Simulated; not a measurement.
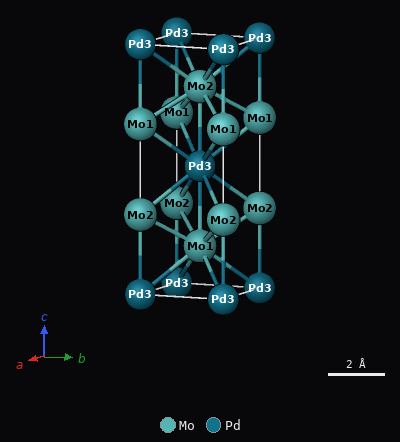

Figure 1. The structure as given in the input (ball-and-stick view of the cell 2 times as large as that of the calculation, set on its symmetry axes, seen slightly off an axis; atoms are numbered from 1 in the order of the input).

## Single-point calculation of Mo₂Pd

System: Mo₂Pd (3 atoms in the cell).
Method: DFT, PBE, plane waves, PAW, no spin polarisation.

The structure was built on a prototype by a generator; it need not be a known phase. Figures and captions count atoms from 1; the log counts them from 0 in places.

### The input
```yaml
crystal:
  lattice:
    - [-1.6260380423, 1.6260380423, 4.5387313622]
    - [1.6260380423, -1.6260380423, 4.5387313622]
    - [1.6260380423, 1.6260380423, -4.5387313622]
  atoms:
    - { symbol: Mo, position: [0.6807575553, 0.6807575553, 0.0] }
    - { symbol: Mo, position: [0.3192424447, 0.3192424447, 0.0] }
    - { symbol: Pd, position: [0.0, 0.0, 0.0] }
kpoints:
  mp_grid: { grid: [10, 10, 10] }
hamiltonian:
  xc: pbe
scf:
  occupations: { method: gaussian, width: 0.1 }
output:
  forces: true
  eigenvalues: true
  stress: true
accuracy: high
```

Command:
```bash
dft run input.yaml --threads 1 --pin off --max-ram 2560MiB --backend cpu --events-out ev --progress --plain --runs-dir out
```

### The program's output
```
basis.fft_grid_basis auto: the FFT boxes are laid along the combinations [[1, 0, 1], [0, 1, 1], [0, 0, 1]] of the cell's own vectors, 3.252, 3.252 and 5.088 Å long. The dense box has 25×25×40 points. Along the cell's own vectors, as sized, it would have 40×40×40, 2.56 times as many. Of the 16 symmetry operations that the crystal satisfies within crystal.symmetry.tolerance (time reversal apart; of a slab, those that keep its plane) the dense box along the cell's own vectors carries 16, and the one as laid loses 12 of those. basis.fft_grid_basis: typed keeps the cell's own vectors: state it where this run's energies or levels are differenced outside the engine with another run's, or held beside a run that keeps those vectors.
Engine: dft, aarch64-unknown-linux-gnu
Pseudopotentials: kind: paw
Pseudopotential: Mo, paw, valence charge 14, recommended cutoff 420 eV (normal), Mo.paw
Pseudopotential: Pd, paw, valence charge 18, recommended cutoff 420 eV (normal), Pd.paw
Functional definition: PBE
  parameter kappa = 0.804
  parameter beta = 0.06672455060314922
  exchange = pbe_x(kappa = kappa, mu = beta*pi^2/3)
  correlation = pbe_c(beta = beta)
Crystal: 3 atoms, lattice volume = 48.002 Å³
Basis set: ecut = 420 eV, 963 PW (Γ), FFT grids on a1+a3, a2+a3, a3, exchange–correlation on 50×50×80 points (8 copies of the dense FFT grid, shifted against one another)
Bands: 28, of which v1, the nominal top of the filled ones, is band 23 counted from 1 (22 counted from 0)
Symmetry: 16 space group operations
Space group: I4/mmm (ITA 139), of the structure as read, at distance tolerance 3.6e-5 Å
k-points: 102 of 1000
Non-local potential: Mo, projectors of the file, l = 0: 3, l = 1: 2, l = 2: 2, l = 3: 1
Non-local potential: Pd, projectors of the file, l = 0: 2, l = 1: 2, l = 2: 2, l = 3: 1
PAW form: soft (Blöchl's): semilocal exchange-correlation on the pseudo side does not see the compensation charge
PAW one-centre angular grid: Mo, 590 points (default); XC on 64 Gauss nodes
PAW one-centre angular grid: Pd, 590 points (default); XC on 64 Gauss nodes
Initial density: superposition of atomic densities (neutral atoms: chi_scale 0, normalization atom), corrected by the library's trained network
Initial wavefunctions: pseudopotential atomic-orbital guess
Functional: x = pbe(κ = 0.804, μ = 0.2195149727645171), c = pbe(β = 0.06672455060314922)
SCF iter   1: F=—  HF=-16884.209272 eV  |F-HF|=—  |Δ(HF+E_count)|=         —  Δρ=8.31e-3  dr2=2.29e-2  ethr=1.77e-3  ⟨swp⟩=5.1  Hψ=10649  notcnv=0
preconditioner: auto → Kerker (q_TF=auto, 2.709 Å⁻¹)  [metal: Δε(μ)=0.006 eV  Ē_g=4.663 eV  σ=0.100 eV  W_gap=0.03  n_scr=10 (ndim 8)  ℏωp=25.1 eV  f_vac=0.000  D(μ)=3.09/eV (n_scr^D=32)]
SCF iter   2: F=—  HF=-16884.206094 eV  |F-HF|=—  |Δ(HF+E_count)|=   3.18e-3  Δρ=4.23e-3  dr2=5.87e-3  ethr=4.97e-5  ⟨swp⟩=1.4  Hψ=3799  notcnv=0
SCF iter   3: F=—  HF=-16884.204943 eV  |F-HF|=—  |Δ(HF+E_count)|=   1.15e-3  Δρ=6.36e-4  dr2=1.98e-4  ethr=1.28e-5  ⟨swp⟩=2.5  Hψ=4940  notcnv=0
SCF iter   4: F=—  HF=-16884.204928 eV  |F-HF|=—  |Δ(HF+E_count)|=   1.43e-5  Δρ=1.63e-4  dr2=1.19e-5  ethr=4.30e-7  ⟨swp⟩=1.1  Hψ=2974  notcnv=0
SCF iter   5: F=—  HF=-16884.204924 eV  |F-HF|=—  |Δ(HF+E_count)|=   4.17e-6  Δρ=3.71e-5  dr2=7.70e-7  ethr=2.59e-8  ⟨swp⟩=2.5  Hψ=4633  notcnv=0
iter 6 met the thresholds in force, and the SCF goes on for the forces or the stress (scf.convergence.dr2_threshold)
SCF iter   6: F=-16884.204924 eV  HF=-16884.204924 eV  |F-HF|=2.88e-9  |Δ(HF+E_count)|=  9.97e-10  Δρ=6.90e-6  dr2=1.91e-8  ethr=2.17e-10  ⟨swp⟩=5.2  Hψ=10353  notcnv=0
SCF iter   7: F=—  HF=-16884.204924 eV  |F-HF|=—  |Δ(HF+E_count)|=  8.00e-10  Δρ=1.54e-6  dr2=7.05e-10  ethr=4.14e-11  ⟨swp⟩=2.0  Hψ=3881  notcnv=0
SCF iter   8: F=-16884.204924 eV  HF=-16884.204924 eV  |F-HF|=3.64e-12  |Δ(HF+E_count)|=  1.75e-10  Δρ=2.93e-7  dr2=2.32e-11  ethr=1.00e-12  ⟨swp⟩=4.0  Hψ=9779  notcnv=0
SCF 1 converged in 8 iterations: F = -16884.204924 eV  dr2 = 2.32e-11
  greatest PAW one-centre occupation: 0.999 electrons in one spin orbital (limit 2), on the Pd atom at site 2 (counted from 0), in its partial waves of l = 0
SCF converged after 8 iterations
Free energy (F): -16884.204924 eV
Harris-Foulkes:  -16884.204924 eV  (|F-HF|=3.64e-12)
Internal energy: -16884.189187 eV  (E = F + TS)
E sigma→0 (E₀):  -16884.197056 eV
Entropy (-TS):   -0.015737 eV (-5.246 meV/atom)
Fermi energy:    19.717509 eV
--- Per-component energies (eV) ---
  E_band       = -288.039290
  E_kinetic    = 1394.914240
  E_local      = -3559.123609  (includes V_loc(G=0)·N_el)
  E_nonlocal   = 502.526278
  E_hartree    = 1330.028979
  E_xc         = -535.357367
  E_vxc        = -669.233772  (∫ρ·V_xc dr)
  E_paw        = -10152.533544  (= ΣΔE_a)
  E_vpaw       = -617.180810  (= ΣTr[D̂ρ^β])
  E_aug_tail   = 0.000304  (compensation charges beyond the density's cutoff)
  E_ewald      = -5864.644467
  E_smearing   = -0.015737  (= −TS)
  E_closure    = 0.000000  (closes the sum)
  Σ components = -16884.204924   (vs F -16884.204924, Δ=0.00e0)
--- Forces (eV/Å), atoms counted from 1 ---
  atom   1  Mo    -0.00000000    -0.00000000     0.01780154
  atom   2  Mo     0.00000000    -0.00000000    -0.01780154
  atom   3  Pd     0.00000000     0.00000000     0.00000000
  max |Σ_I F_I| component: 2.43e-17 eV/Å
--- Stress (GPa, compression-positive) ---
       -0.135993       0.000000       0.000000
        0.000000      -0.135993       0.000000
        0.000000       0.000000       0.200559
  P = ⅓ Tr σ = -0.0238 GPa (-0.238 kbar)
--- Band table (eV; the first three rows and the last of 102) ---
  k-point 0: bands = ["-64.9298", "-41.2551", "-40.8997", "-30.7267", "-30.5994", "-30.5994", "-15.4752", "-15.4752", "-15.4385", "-14.9917", "-14.6587", "-14.6587", "12.6606", "15.4987", "15.5854", "15.6774", "16.4512", "16.8934", "16.9646", "16.9646", "19.2866", "19.2924", "19.6455", "19.6455", "20.1010", "20.1010", "21.3132", "23.1070"]
  k-point 1: bands = ["-64.9294", "-41.2362", "-40.9140", "-30.7264", "-30.6023", "-30.6021", "-15.5065", "-15.4678", "-15.4639", "-14.9345", "-14.7244", "-14.6595", "13.0342", "15.6675", "15.6720", "15.8101", "16.3124", "16.8823", "16.9965", "17.0850", "18.0001", "19.2345", "19.4273", "19.6835", "19.9048", "21.2876", "21.5749", "23.2711"]
  k-point 2: bands = ["-64.9286", "-41.1865", "-40.9513", "-30.7252", "-30.6098", "-30.6093", "-15.5878", "-15.5399", "-15.4226", "-14.8844", "-14.8125", "-14.6617", "13.9446", "15.8313", "15.9502", "16.0208", "16.1470", "16.5692", "17.1406", "17.1972", "17.5007", "19.2263", "19.3763", "19.5566", "19.9023", "21.9034", "22.0018", "22.9981"]
  k-point 101: bands = ["-64.9298", "-41.2504", "-40.9054", "-30.7238", "-30.5995", "-30.5995", "-15.4786", "-15.4786", "-15.3545", "-15.0855", "-14.6536", "-14.6536", "14.4223", "14.5086", "14.7487", "14.8746", "16.5733", "16.5733", "17.2679", "17.3464", "18.5878", "19.0638", "19.0638", "20.0318", "20.5197", "22.0511", "22.1277", "22.1277"]
```

### Results in brief

| quantity | value |
| --- | --- |
| outcome | converged |
| space group (tolerance 0.01 Å) | I4/mmm (139) |
| electrons treated | 46 |
| free energy | −16884.2049 eV |
| Fermi energy | 19.718 eV |
| gap on the k-point mesh | none (metallic) |
| pressure | −0.02 GPa |
| largest force (length of the vector) | 0.018 eV/Å |
| hardware | 1 thread of Arm Neoverse V1, 24 GiB of memory available, shared host |
| wall time | 8.6 s |
| peak memory | 0.38 GiB |

### Notes

Settings chosen away from the usual ones: kpoints.mp_grid.grid set to [10, 10, 10] (from [20, 20, 20]); accuracy set to high; basis.ecutwfc removed. These settings are looser than, or depart from, a standard set-up, so the numbers are not reference values for this system.
